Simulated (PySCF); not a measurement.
**NOF (nitrosyl fluoride): SVWN5/def2-TZVPP**

What is the energy change on altering one bond length of NOF (nitrosyl fluoride) at SVWN5/def2-TZVPP? 

The calculation is run with PySCF 2.14.0.

5 further runs of the same task are left out: 5 set aside as unsound or not needed. Runs told in other sessions of the task aren't counted.

### 1 Starting point

NOF has 3 atoms, charge 0, and is taken as a singlet. SMILES: `O=NF`. Geometry: relaxed at GFN2-xTB.

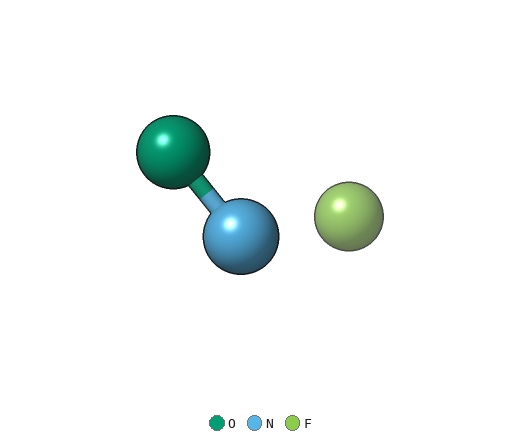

Viewed from a chosen angle; oxygen teal, nitrogen blue, fluorine green.

### 2 A single-point energy at SVWN5/def2-TZVPP

job.py

```python
from pyscf import gto, dft

mol = gto.M(
    atom='O 0.881240 0.243070 0.511850; N 0.147270 -0.481640 0.029090; F -1.028520 0.238580 -0.540950',
    charge=0,
    basis='def2-tzvpp',
    max_memory=1860,
    verbose=3,
)

mf = dft.RKS(mol)
mf.xc = 'svwn'
mf.conv_tol = 1e-10
mf.grids.level = 5
mf.kernel()
if not mf.converged:
    mf = mf.newton().run(mf.mo_coeff, mf.mo_occ)

e_tot = mf.e_tot
print('Final energy', e_tot)
```

Launch:

```
$ OMP_NUM_THREADS=1 python job.py
```

Standard output:

```text
converged SCF energy = -228.240167717101
Final energy -228.24016771710106
```

Run time: 6 s. Hardware: 1 thread of Arm Neoverse V2, shared host; peak memory 0.29 GiB.

### 3 The distorted shape

geometry.xyz

```xyz
3
FNO
O      1.821834    -0.333083     0.967863
N      1.087864    -1.057793     0.485103
F     -1.028520     0.238580    -0.540950
```

calc.py

```python
from pyscf import gto, dft

mol = gto.Mole()
mol.atom = 'geometry.xyz'
mol.basis = 'def2-tzvpp'
mol.verbose = 3
mol.max_memory = 1860
mol.build()

mf = dft.RKS(mol)
mf.xc = 'svwn'
mf.grids.level = 5
mf.conv_tol = 1e-10
mf.kernel()
if not mf.converged:
    mf = mf.newton().run(mf.mo_coeff, mf.mo_occ)

e_tot = mf.e_tot
print(f'total energy: {e_tot:.8f} hartree')
```

Launch:

```
$ OMP_NUM_THREADS=1 python calc.py
```

Standard output:

```text
SCF not converged.
SCF energy = -228.146752448091
converged SCF energy = -228.146752449857
total energy: -228.14675245 hartree
```

It took 14 s on 1 thread of Arm Neoverse V2, shared host; peak memory 0.3 GiB.

### 4 Summary of results

At SVWN5/def2-TZVPP:

```
                                                         quantity          value
                                        first shape: total energy  -228.24017 Eh
                                       first shape: dipole moment         1.26 D
                                         first shape: HOMO energy       -8.36 eV
                                         first shape: LUMO energy       -4.90 eV
                                       first shape: HOMO–LUMO gap        3.46 eV
                                    distorted shape: total energy  -228.14675 Eh
                                   distorted shape: dipole moment         5.62 D
                                     distorted shape: HOMO energy       -6.87 eV
                                     distorted shape: LUMO energy       -6.76 eV
                                   distorted shape: HOMO–LUMO gap        0.11 eV
energy change with the N2–F3 bond stretched from 1.492 to 2.686 Å       2.542 eV
```

One bond (distorted shape) is far stretched, which a spin-restricted single reference describes badly; a broken-symmetry solution may lie lower. With the N2–F3 bond stretched from 1.492 to 2.686 Å the energy rises by 2.54 eV (245 kJ/mol). The first shape isn't relaxed at this level, so the change isn't measured from a minimum. A restricted reference can't describe the breaking bond well at this length.
